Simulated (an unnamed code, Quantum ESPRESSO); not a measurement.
# Charging Ti2CS2 MXene, 1 layer, part 5 of 6

How does the Fermi level of Ti2CS2 MXene, 1 layer move as charge is added against a counter-electrode?

Quantum ESPRESSO 7.5; plane-wave DFT, PBEsol, GBRV ultrasoft pseudopotentials; geometry by the unnamed code with PAW datasets.

So far. Step 8 (Self-consistent run: charge 0.0499 e): The electrode's potential over the Fermi level goes from 9.392 to 12.582 eV, the far face's from 6.214 to 6.219 eV. Step 8 (Self-consistent run: charge 0.0499 e): Gauss's law asks for a slope of 180.95 q/A = 1.020 eV/Å in the gap; the run gives 1.018.

### Step 10. Ground state: between two electrodes with a field of -0.004 Ry/bohr

bc2 puts electrodes at both ends of the cell; esm_efield times the cell length sets the bias between them, and the slab stays neutral.

Input file bc2.in:

```
&control
  prefix = 'bc2'
  outdir = './out'
  pseudo_dir = './pseudo'
  calculation = 'scf'
  tprnfor = .true.
/
&system
  ibrav = 0
  nat = 5
  ntyp = 3
  ecutwfc = 40
  ecutrho = 200
  occupations = 'smearing'
  smearing = 'fd'
  degauss = 0.004
  assume_isolated = 'esm'
  esm_bc = 'bc2'
  esm_efield = -0.004
/
&electrons
  conv_thr = 1e-07
  mixing_beta = 0.4
  electron_maxstep = 120
  mixing_mode = 'local-TF'
/
ATOMIC_SPECIES
  S   32.0600  s_pbesol_v1.4.uspp.F.UPF
  Ti  47.8670  ti_pbesol_v1.4.uspp.F.UPF
  C   12.0110  c_pbesol_v1.2.uspp.F.UPF
CELL_PARAMETERS angstrom
  3.19745650607631 0.00000000000000 0.00000000000000
  -1.59872825303815 2.76907856175791 0.00000000000000
  0.00000000000000 0.00000000000000 21.90849201660000
ATOMIC_POSITIONS crystal
  S   0.333333333333 0.666666666667 -0.125916128183
  Ti  0.666666666667 0.333333333333 -0.055497592256
  C   -0.000000000000 -0.000000000000 -0.000000028215
  Ti  0.333333333333 0.666666666667 0.055497566351
  S   0.666666666667 0.333333333333 0.125916128183
K_POINTS automatic
  24 24 1 0 0 0
```

Command:

```bash
$ OMP_NUM_THREADS=1 mpirun -n 4 pw.x -nk 4 -in bc2.in > bc2.out
```

What it wrote:

```text
[banner, memory and clock lines left out]
Program PWSCF v.7.5 starts
[citation notice left out]

[...]
Message from routine setup:
[...]
bravais-lattice index     =            0
     lattice parameter (alat)  =       6.0423  a.u.
     unit-cell volume          =    1309.0282 (a.u.)^3
     number of atoms/cell      =            5
     number of atomic types    =            3
     number of electrons       =        40.00
     number of Kohn-Sham states=           24
     kinetic-energy cutoff     =      40.0000  Ry
     charge density cutoff     =     200.0000  Ry
     scf convergence threshold =      1.0E-07
     mixing beta               =       0.4000
     number of iterations used =            8  local-TF  mixing
     Exchange-correlation= SLA  PW   PSX  PSC
                           (   1   4  10   8   0   0   0)

     Effective Screening Medium Method
     Boundary Conditions: Metal-Slab-Metal
     total charge in unit cell        =   0.0000
     field strength                   =  -0.0040 Ry/a.u.
     grid points for fit at edges     =        4

[...]
PseudoPot. # 1 for S  read from file:
     ./pseudo/s_pbesol_v1.4.uspp.F.UPF
     Pseudo is Ultrasoft + core correction, Zval =  6.0
     Generated by new atomic code, or converted to UPF format
     Using radial grid of  907 points,  6 beta functions with:
                l(1) =   0
                l(2) =   0
                l(3) =   1
                l(4) =   1
                l(5) =   2
                l(6) =   2
     Q(r) pseudized with  8 coefficients,  rinner =    1.300   1.300   1.300
                                                       1.300   1.300

     PseudoPot. # 2 for Ti read from file:
     ./pseudo/ti_pbesol_v1.4.uspp.F.UPF
     Pseudo is Ultrasoft + core correction, Zval = 12.0
     Generated by new atomic code, or converted to UPF format
     Using radial grid of  851 points,  6 beta functions with:
                l(1) =   0
                l(2) =   0
                l(3) =   1
                l(4) =   1
                l(5) =   2
                l(6) =   2
     Q(r) pseudized with  6 coefficients,  rinner =    1.000   1.000   1.000
                                                       1.000   1.000

     PseudoPot. # 3 for C  read from file:
     ./pseudo/c_pbesol_v1.2.uspp.F.UPF
     Pseudo is Ultrasoft + core correction, Zval =  4.0
     Generated by new atomic code, or converted to UPF format
     Using radial grid of  721 points,  4 beta functions with:
                l(1) =   0
                l(2) =   0
                l(3) =   1
                l(4) =   1
     Q(r) pseudized with  8 coefficients,  rinner =    1.100   1.100   1.100

     atomic species   valence    mass     pseudopotential
     S                 6.00    32.06000     S ( 1.00)
     Ti               12.00    47.86700     Ti( 1.00)
     C                 4.00    12.01100     C ( 1.00)

      6 Sym. Ops. (no inversion) found

[...]
number of k points=    61  Fermi-Dirac smearing, width (Ry)=  0.0040
[...]
Dense  grid:    62569 G-vectors     FFT dimensions: (  27,  27, 192)

     Smooth grid:    44591 G-vectors     FFT dimensions: (  25,  25, 180)

     Check: negative core charge=   -0.000002

     Initial potential from superposition of free atoms

     starting charge      37.9998, renormalised to      40.0000

     negative rho (up, down):  6.121E-03 0.000E+00
     Starting wfcs are   32 randomized atomic wfcs

     Self-consistent Calculation

     iteration #  1     ecut=    40.00 Ry     beta= 0.40
     Davidson diagonalization with overlap
     ethr =  1.00E-02,  avg # of iterations =  4.0

     negative rho (up, down):  3.381E-03 0.000E+00

     total energy              =    -298.07609522 Ry
     estimated scf accuracy    <       4.46417322 Ry

     iteration #  2     ecut=    40.00 Ry     beta= 0.40
[...]
negative rho (up, down):  1.717E-03 0.000E+00

[...]
total energy              =    -297.35514716 Ry
     estimated scf accuracy    <       2.57746014 Ry

     iteration #  3     ecut=    40.00 Ry     beta= 0.40
[...]
negative rho (up, down):  1.722E-03 0.000E+00

[...]
total energy              =    -298.13498931 Ry
     estimated scf accuracy    <       0.98066000 Ry

     iteration #  4     ecut=    40.00 Ry     beta= 0.40
[...]
negative rho (up, down):  1.851E-03 0.000E+00

[...]
total energy              =    -298.25269184 Ry
     estimated scf accuracy    <       0.77462954 Ry

     iteration #  5     ecut=    40.00 Ry     beta= 0.40
[...]
negative rho (up, down):  2.488E-03 0.000E+00

[...]
total energy              =    -297.98257396 Ry
     estimated scf accuracy    <       0.57365134 Ry

     iteration #  6     ecut=    40.00 Ry     beta= 0.40
[...]
negative rho (up, down):  2.389E-03 0.000E+00

[...]
total energy              =    -298.15828456 Ry
     estimated scf accuracy    <       0.31356685 Ry

[...]
iteration # 24     ecut=    40.00 Ry     beta= 0.40
[...]
c_bands:  1 eigenvalues not converged
     c_bands:  1 eigenvalues not converged
     c_bands:  1 eigenvalues not converged
     c_bands:  1 eigenvalues not converged
     c_bands:  1 eigenvalues not converged
     c_bands:  1 eigenvalues not converged
[...]
negative rho (up, down):  5.178E-03 0.000E+00

[...]
total energy              =    -298.19650294 Ry
     estimated scf accuracy    <       0.00000268 Ry

     iteration # 25     ecut=    40.00 Ry     beta= 0.40
[...]
negative rho (up, down):  5.135E-03 0.000E+00

[...]
total energy              =    -298.19648139 Ry
     estimated scf accuracy    <       0.00000110 Ry

     iteration # 26     ecut=    40.00 Ry     beta= 0.40
[...]
negative rho (up, down):  5.205E-03 0.000E+00

[...]
total energy              =    -298.19644102 Ry
     estimated scf accuracy    <       0.00000037 Ry

     iteration # 27     ecut=    40.00 Ry     beta= 0.40
[...]
negative rho (up, down):  5.222E-03 0.000E+00

[...]
End of self-consistent calculation

          k = 0.0000 0.0000 0.0000 (  5531 PWs)   bands (ev):

   -63.8240 -63.7856 -40.3040 -40.0758 -40.0758 -40.0709 -40.0438 -40.0438
   -20.5269 -20.2708 -17.6365 -12.3115 -10.1265  -9.7718  -9.7718  -8.0643
    -8.0643  -8.0037  -6.4717  -6.4717  -6.2472  -6.1319  -6.1319  -5.2623

          k = 0.0000 0.0481 0.0000 (  5525 PWs)   bands (ev):

   -63.8234 -63.7852 -40.3026 -40.0861 -40.0772 -40.0652 -40.0476 -40.0443
   -20.5023 -20.2508 -17.6259 -12.2795 -10.2367  -9.7612  -9.6704  -8.3374
    -8.0675  -7.8204  -6.7239  -6.6564  -6.3280  -5.9816  -5.9276  -5.2456

[...]
the Fermi energy is    -7.3349 ev

!    total energy              =    -298.19645014 Ry
     estimated scf accuracy    <       0.00000005 Ry
     smearing contrib. (-TS)   =      -0.00088734 Ry
     internal energy E=F+TS    =    -298.19556280 Ry

     The total energy is F=E-TS. E is the sum of the following terms:
     one-electron contribution =  -10698.65203108 Ry
     hartree contribution      =    5339.53535577 Ry
     xc contribution           =     -56.03150028 Ry
     ewald contribution        =    5116.95261279 Ry

     convergence has been achieved in  27 iterations

     negative rho (up, down):  5.222E-03 0.000E+00

     Forces acting on atoms (cartesian axes, Ry/au):

     atom    1 type  1   force =     0.00000000   -0.00000000    0.01087125
     atom    2 type  2   force =     0.00000000    0.00000000    0.00250073
     atom    3 type  3   force =     0.00000000    0.00000000   -0.00068506
     atom    4 type  2   force =     0.00000000   -0.00000000   -0.00127514
     atom    5 type  1   force =     0.00000000    0.00000000   -0.01145391

     Total force =     0.016054     Total SCF correction =     0.001100

[...]
```

This step gave:

```
Fermi energy                                                   : -7.335 eV
slope of the potential below                                   : 0.1564 eV/Å
vacuum line at the lower end of the cell, over the Fermi level : 5.082 eV
slope of the potential above                                   : 0.1564 eV/Å
vacuum line at the upper end of the cell, over the Fermi level : 7.335 eV
```

The potential energy, planar mean oscillates, so the rows of the table below give means over windows of 2 Å about each position, cut where the curve ends. Its maxima inside the range that stand out by 2 % of the span (Å: eV): -4.9: 5.97, -2.0: -4.32, -0.5: -5.83, 0.5: -5.83, 2.0: -4.30. Its minima: -2.7: -12.8, -1.3: -15.9, 0.0: -8.20, 1.3: -15.9, 2.7: -12.7.

Electrostatic potential energy of an electron; zero at the Fermi level. Potential energy, planar mean against z; means over each step:

| z (Å) | potential energy, planar mean (eV) |
| --- | --- |
| -10 | 5.23 |
| -8 | 5.54 |
| -6 | 5.85 |
| -4 | 2.83 |
| -2 | -10.4 |
| 0 | -8.27 |
| 2 | -10.3 |
| 4 | 2.99 |
| 6 | 6.55 |
| 8 | 6.87 |
| 10 | 7.17 |

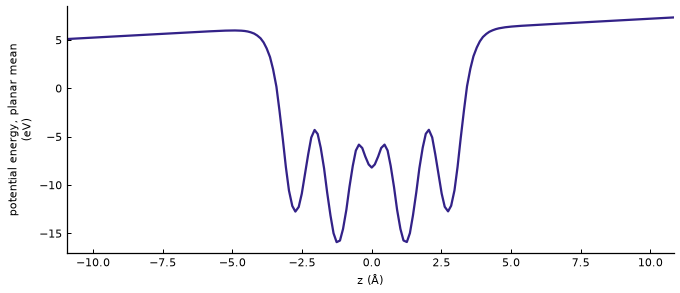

Potential energy, planar mean, plotted against z.

The set field of -0.103 V/Å over 21.9 Å is a bias of 2.25 V; the two ends of the cell differ by 2.25 eV. The slope in the vacuum is 0.156 eV/Å in size, more than the set field, because the slab carries little of the drop.

### Step 11. SCF with pw.x, with nosym = True

A sensitivity test on the input.

Input file q3.w0.in:

```
&control
  prefix = 'q3.w0'
  outdir = './out'
  pseudo_dir = './pseudo'
  calculation = 'scf'
  tprnfor = .true.
/
&system
  ibrav = 0
  nat = 5
  ntyp = 3
  ecutwfc = 40
  ecutrho = 200
  occupations = 'smearing'
  smearing = 'fd'
  degauss = 0.004
  assume_isolated = 'esm'
  esm_bc = 'bc3'
  tot_charge = 0.0125
  nosym = .true.
/
&electrons
  conv_thr = 1e-08
  mixing_beta = 0.4
  electron_maxstep = 120
  mixing_mode = 'local-TF'
/
ATOMIC_SPECIES
  S   32.0600  s_pbesol_v1.4.uspp.F.UPF
  Ti  47.8670  ti_pbesol_v1.4.uspp.F.UPF
  C   12.0110  c_pbesol_v1.2.uspp.F.UPF
CELL_PARAMETERS angstrom
  3.19745650607631 0.00000000000000 0.00000000000000
  -1.59872825303815 2.76907856175791 0.00000000000000
  0.00000000000000 0.00000000000000 21.90849201660000
ATOMIC_POSITIONS crystal
  S   0.333333333333 0.666666666667 -0.080271726951
  Ti  0.666666666667 0.333333333333 -0.009853191024
  C   -0.000000000000 -0.000000000000 0.045644373018
  Ti  0.333333333333 0.666666666667 0.101141967583
  S   0.666666666667 0.333333333333 0.171560529416
K_POINTS automatic
  24 24 1 0 0 0
```

Command:

```bash
$ OMP_NUM_THREADS=1 mpirun -n 4 pw.x -nk 4 -in q3.w0.in > q3.w0.out
```

What it wrote:

```text
[banner, memory and clock lines left out]
Program PWSCF v.7.5 starts
[citation notice left out]

[...]
bravais-lattice index     =            0
     lattice parameter (alat)  =       6.0423  a.u.
     unit-cell volume          =    1309.0282 (a.u.)^3
     number of atoms/cell      =            5
     number of atomic types    =            3
     number of electrons       =        39.99
     number of Kohn-Sham states=           24
     kinetic-energy cutoff     =      40.0000  Ry
     charge density cutoff     =     200.0000  Ry
     scf convergence threshold =      1.0E-08
     mixing beta               =       0.4000
     number of iterations used =            8  local-TF  mixing
     Exchange-correlation= SLA  PW   PSX  PSC
                           (   1   4  10   8   0   0   0)

     Effective Screening Medium Method
     Boundary Conditions: Vacuum-Slab-Metal
     total charge in unit cell        =   0.0125
     grid points for fit at edges     =        4

[...]
PseudoPot. # 1 for S  read from file:
     ./pseudo/s_pbesol_v1.4.uspp.F.UPF
     Pseudo is Ultrasoft + core correction, Zval =  6.0
     Generated by new atomic code, or converted to UPF format
     Using radial grid of  907 points,  6 beta functions with:
                l(1) =   0
                l(2) =   0
                l(3) =   1
                l(4) =   1
                l(5) =   2
                l(6) =   2
     Q(r) pseudized with  8 coefficients,  rinner =    1.300   1.300   1.300
                                                       1.300   1.300

     PseudoPot. # 2 for Ti read from file:
     ./pseudo/ti_pbesol_v1.4.uspp.F.UPF
     Pseudo is Ultrasoft + core correction, Zval = 12.0
     Generated by new atomic code, or converted to UPF format
     Using radial grid of  851 points,  6 beta functions with:
                l(1) =   0
                l(2) =   0
                l(3) =   1
                l(4) =   1
                l(5) =   2
                l(6) =   2
     Q(r) pseudized with  6 coefficients,  rinner =    1.000   1.000   1.000
                                                       1.000   1.000

     PseudoPot. # 3 for C  read from file:
     ./pseudo/c_pbesol_v1.2.uspp.F.UPF
     Pseudo is Ultrasoft + core correction, Zval =  4.0
     Generated by new atomic code, or converted to UPF format
     Using radial grid of  721 points,  4 beta functions with:
                l(1) =   0
                l(2) =   0
                l(3) =   1
                l(4) =   1
     Q(r) pseudized with  8 coefficients,  rinner =    1.100   1.100   1.100

     atomic species   valence    mass     pseudopotential
     S                 6.00    32.06000     S ( 1.00)
     Ti               12.00    47.86700     Ti( 1.00)
     C                 4.00    12.01100     C ( 1.00)

     No symmetry found

[...]
number of k points=   290  Fermi-Dirac smearing, width (Ry)=  0.0040

     Number of k-points >= 100: set verbosity='high' to print them.

     Dense  grid:    62569 G-vectors     FFT dimensions: (  27,  27, 192)

     Smooth grid:    44591 G-vectors     FFT dimensions: (  25,  25, 180)

     Check: negative core charge=   -0.000002

     Initial potential from superposition of free atoms

     starting charge      37.9998, renormalised to      39.9875

     negative rho (up, down):  6.536E-03 0.000E+00
     Starting wfcs are   32 randomized atomic wfcs

     Self-consistent Calculation

     iteration #  1     ecut=    40.00 Ry     beta= 0.40
     Davidson diagonalization with overlap
     ethr =  1.00E-02,  avg # of iterations =  3.9

     negative rho (up, down):  3.702E-03 0.000E+00

     total energy              =    -298.06768869 Ry
     estimated scf accuracy    <       5.02995714 Ry

     iteration #  2     ecut=    40.00 Ry     beta= 0.40
[...]
negative rho (up, down):  1.904E-03 0.000E+00

[...]
total energy              =    -297.37631567 Ry
     estimated scf accuracy    <       2.77313351 Ry

     iteration #  3     ecut=    40.00 Ry     beta= 0.40
[...]
negative rho (up, down):  1.861E-03 0.000E+00

[...]
total energy              =    -298.02717773 Ry
     estimated scf accuracy    <       0.68848054 Ry

     iteration #  4     ecut=    40.00 Ry     beta= 0.40
[...]
negative rho (up, down):  2.086E-03 0.000E+00

[...]
total energy              =    -298.29468777 Ry
     estimated scf accuracy    <       0.66483995 Ry

     iteration #  5     ecut=    40.00 Ry     beta= 0.40
[...]
negative rho (up, down):  3.293E-03 0.000E+00

[...]
total energy              =    -298.01080735 Ry
     estimated scf accuracy    <       0.48784304 Ry

     iteration #  6     ecut=    40.00 Ry     beta= 0.40
[...]
negative rho (up, down):  2.865E-03 0.000E+00

[...]
total energy              =    -298.13547490 Ry
     estimated scf accuracy    <       0.74196309 Ry

[...]
iteration # 45     ecut=    40.00 Ry     beta= 0.40
[...]
c_bands:  1 eigenvalues not converged
[...]
negative rho (up, down):  5.754E-03 0.000E+00

[...]
total energy              =    -298.18968932 Ry
     estimated scf accuracy    <       0.00000003 Ry

     iteration # 46     ecut=    40.00 Ry     beta= 0.40
[...]
c_bands:  1 eigenvalues not converged
     c_bands:  1 eigenvalues not converged
[...]
negative rho (up, down):  5.749E-03 0.000E+00

[...]
total energy              =    -298.18969231 Ry
     estimated scf accuracy    <       0.00000006 Ry

     iteration # 47     ecut=    40.00 Ry     beta= 0.40
[...]
negative rho (up, down):  5.741E-03 0.000E+00

[...]
total energy              =    -298.18969078 Ry
     estimated scf accuracy    <       0.00000001 Ry

     iteration # 48     ecut=    40.00 Ry     beta= 0.40
[...]
negative rho (up, down):  5.737E-03 0.000E+00

[...]
End of self-consistent calculation

     Number of k-points >= 100: set verbosity='high' to print the bands.

     the Fermi energy is    -7.7961 ev

!    total energy              =    -298.18969501 Ry
     estimated scf accuracy    <          3.3E-09 Ry
     smearing contrib. (-TS)   =      -0.00089845 Ry
     internal energy E=F+TS    =    -298.18879656 Ry

     The total energy is F=E-TS. E is the sum of the following terms:
     one-electron contribution =  -21450.89246694 Ry
     hartree contribution      =   10714.98996908 Ry
     xc contribution           =     -56.02382379 Ry
     ewald contribution        =   10493.73752510 Ry

     convergence has been achieved in  48 iterations

     negative rho (up, down):  5.737E-03 0.000E+00

     Forces acting on atoms (cartesian axes, Ry/au):

     atom    1 type  1   force =    -0.00000015   -0.00000011    0.01116452
     atom    2 type  2   force =    -0.00000009    0.00000023    0.00178490
     atom    3 type  3   force =     0.00000004   -0.00000015   -0.00054051
     atom    4 type  2   force =    -0.00000000   -0.00000005   -0.00070755
     atom    5 type  1   force =     0.00000021    0.00000008   -0.01172073

     Total force =     0.016310     Total SCF correction =     0.000122

[...]
```

Beside the run it was changed from:

| quantity | this run | unchanged run | difference |
| --- | --- | --- | --- |
| vacuum line at the upper end of the cell, over the Fermi level (eV) | 7.796 | 7.796 | -2.0e-4 |
| vacuum line at the lower end of the cell, over the Fermi level (eV) | 6.210 | 6.207 | 0.0024 |
| SCF iterations | 48 | 49 |  |

This run starts from superposed atoms, the unchanged one from a saved density, so their iteration counts don't compare.

Levels move by up to 2 meV, which is small.

(Continued in part 6 of 6.)

[Logs are printed without paths, hosts, clocks, repeated set-up lines and the standing remarks that a program may print on its own settings, such as how far it seeks lower states.]

[Hosts, paths, dates, database ids (printed as entryN), source tags and the programs' standing remarks are cut or masked in the printed files.]

[Maps of the electrostatic potential energy from the unnamed code leave out the sawtooth potential of an applied field or a dipole correction, so their vacuum need not be flat; planar profiles and work functions include it.]
